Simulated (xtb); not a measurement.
# Run report: C$_{2}$H$_{8}$FGaS, energy and gradient calculation

The run: energy and gradient calculation of C$_{2}$H$_{8}$FGaS. Method and program: GFN-FF (xtb 6.7.1).

The geometry comes from this level: GFN2-xTB.

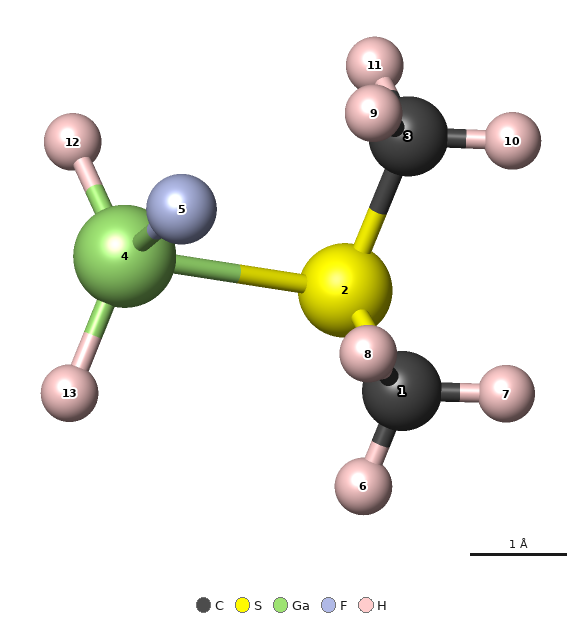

The input geometry (ball-and-stick view, seen at a tilt; atoms are numbered from 1 in the order of the input). Sticks mark near contacts.

## Key numbers

```json
{"quantity": "outcome", "value": "converged"}
{"quantity": "total energy", "value": "−1.458851 hartree"}
{"quantity": "dispersion energy", "value": "−0.006981 hartree"}
{"quantity": "largest force", "value": "2.068 eV/Å"}
{"quantity": "dipole moment", "value": "2.44 D"}
{"quantity": "hardware", "value": "1 thread of Intel Xeon (Granite Rapids), 192 GiB of memory available, shared host"}
{"quantity": "peak memory", "value": "0.068 GiB"}
```

## The input (geom.xyz)
```
13

C     -1.37194000     0.50273000     0.81920000
S      0.09788000    -0.55242000     0.97452000
C      1.39991000     0.67167000     0.64946000
Ga    -0.01068000    -1.40450000    -1.41173000
F     -0.14107000     0.19217000    -2.14886000
H     -2.23912000    -0.14498000     0.92096000
H     -1.36033000     1.23703000     1.61991000
H     -1.38058000     0.98815000    -0.15512000
H      1.23781000     1.14193000    -0.31872000
H      1.39011000     1.40931000     1.44647000
H      2.34598000     0.13622000     0.65088000
H      1.38524000    -2.01969000    -1.61583000
H     -1.35322000    -2.15763000    -1.43114000
```

Launched with:
```bash
xtb geom.xyz --chrg 0 --grad --gff > run.log 2> xtb.err
```

## Log
```
* xtb version 6.7.1
   ID    Z sym.   atoms
    1    6 C      1, 3
    2   16 S      2
    3   31 Ga     4
    4    9 F      5
    5    1 H      6-13

           -------------------------------------------------
          |                Calculation Setup                |
           -------------------------------------------------

          program call               : xtb geom.xyz --chrg 0 --grad --gff
          coordinate file            : geom.xyz
          omp threads                :                     1

          ==================== Thresholds ====================
          CN  :   150.00000
          rep :   500.00000
          disp:  2500.00000
          HB1 :   250.00000
          HB2 :   450.00000

          Pauling EN used:
          Z : 1  EN :  2.20
          Z : 6  EN :  2.55
          Z : 9  EN :  3.98
          Z :16  EN :  2.58
          Z :31  EN :  1.81
          electric field strengths (au): 0.000

           -------------------------------------------------
          |           Force Field Initialization            |
           -------------------------------------------------

          distances ...
          ----------------------------------------
          generating topology and atomic info file ...
          pair mat ...
          computing topology distances matrix with Floyd-Warshall algo ...
          making topology EEQ charges ...
          #fragments for EEQ constrain: 1
          ----------------------------------------
          generating topology and atomic info file ...
          pair mat ...
          computing topology distances matrix with Floyd-Warshall algo ...
          making topology EEQ charges ...
          #fragments for EEQ constrain: 1
          rings ...
          # BATM   90
          # H in HB   2

  atom   neighbors  erfCN metchar sp-hybrid imet pi  qest     coordinates
    1  C       4    3.48   0.00         3    0    0  -0.059   -2.592591    0.950022    1.548064
    2  S       3    2.68   0.00         3    0    0  -0.007    0.184966   -1.043923    1.841576
    3  C       4    3.48   0.00         3    0    0  -0.059    2.645446    1.269272    1.227302
    4  Ga      4    3.40   0.08         3    1    0   0.076   -0.020182   -2.654120   -2.667783
    5  F       1    0.98   0.00         0    0    0  -0.305   -0.266584    0.363149   -4.060757
    6  H       1    0.97   0.00         0    0    0   0.046   -4.231324   -0.273972    1.740362
    7  H       1    0.97   0.00         0    0    0   0.046   -2.570651    2.337648    3.061186
    8  H       1    0.97   0.00         0    0    0   0.046   -2.608918    1.867333   -0.293134
    9  H       1    0.97   0.00         0    0    0   0.046    2.339122    2.157935   -0.602294
   10  H       1    0.97   0.00         0    0    0   0.046    2.626927    2.663210    2.733432
   11  H       1    0.97   0.00         0    0    0   0.046    4.433260    0.257418    1.229985
   12  H       1    0.96   0.01         0    0    0   0.040    2.617724   -3.816661   -3.053476
   13  H       1    0.96   0.01         0    0    0   0.040   -2.557215   -4.077330   -2.704463

          #atoms :   13
          #bonds :   12
          #angl  :   21
          #tors  :   18
          #nmol  :   1
          #optfrag :   1
           -------------------------------------------------
          |                   G F N - F F                   |
          |          A general generic force-field          |
          |                  Version 1.0.3                  |
           -------------------------------------------------
          Number of HB bonds (bound hydrogen)     12
          Number of HB bonds (unbound hydrogen)   0
          Number of XB bonds                      0

 E+G (total)                   0 d,  0 h,  0 min,  0.000 sec
 distance/D3 list               ...        0 min,  0.000 sec (  0.926%)
 non bonded repulsion           ...        0 min,  0.000 sec ( 16.236%)
 dCN                            ...        0 min,  0.000 sec (  4.997%)
 EEQ energy and q               ...        0 min,  0.000 sec (  8.935%)
 D3                             ...        0 min,  0.000 sec ( 15.868%)
 EEQ gradient                   ...        0 min,  0.000 sec (  4.946%)
 bonds                          ...        0 min,  0.000 sec ( 10.565%)
 bend and torsion               ...        0 min,  0.000 sec ( 12.073%)
 bonded ATM                     ...        0 min,  0.000 sec (  9.992%)
 HB/XB (incl list setup)        ...        0 min,  0.000 sec ( 10.417%)

         :::::::::::::::::::::::::::::::::::::::::::::::::::::
         ::                     SUMMARY                     ::
         :::::::::::::::::::::::::::::::::::::::::::::::::::::
         :: total energy              -1.458851405265 Eh    ::
         :: gradient norm              0.058439305926 Eh/a0 ::
         ::.................................................::
         :: bond energy               -1.482242044637 Eh    ::
         :: angle energy               0.005105746941 Eh    ::
         :: torsion energy             0.000426890609 Eh    ::
         :: repulsion energy           0.057755319725 Eh    ::
         :: electrostat energy        -0.030860382223 Eh    ::
         :: dispersion energy         -0.006981110679 Eh    ::
         :: HB energy                  0.000000000000 Eh    ::
         :: XB energy                  0.000000000000 Eh    ::
         :: bonded atm energy         -0.002055825002 Eh    ::
         :: external energy            0.000000000000 Eh    ::
         :: add. restraining           0.000000000000 Eh    ::
         :: total charge               0.000000000000 e     ::
         :::::::::::::::::::::::::::::::::::::::::::::::::::::

           -------------------------------------------------
          |                Property Printout                |
           -------------------------------------------------

molecular dipole:
                 x           y           z       tot (Debye)
 q only:        0.068      -0.224       0.931       2.440

           -------------------------------------------------
          | TOTAL ENERGY               -1.458851405265 Eh   |
          | GRADIENT NORM               0.058439305926 Eh/α |
           -------------------------------------------------
########################################################################
[WARNING] Runtime exception occurred
-1- gfnff_setup: Could not read topology file.
########################################################################

------------------------------------------------------------------------
------------------------------------------------------------------------
 total:
 *  cpu-time:     0 d,  0 h,  0 min,  0.002 sec
 * ratio c/w:     0.999 speedup
 SCF:
 *  cpu-time:     0 d,  0 h,  0 min,  0.000 sec
 * ratio c/w:     0.998 speedup
```
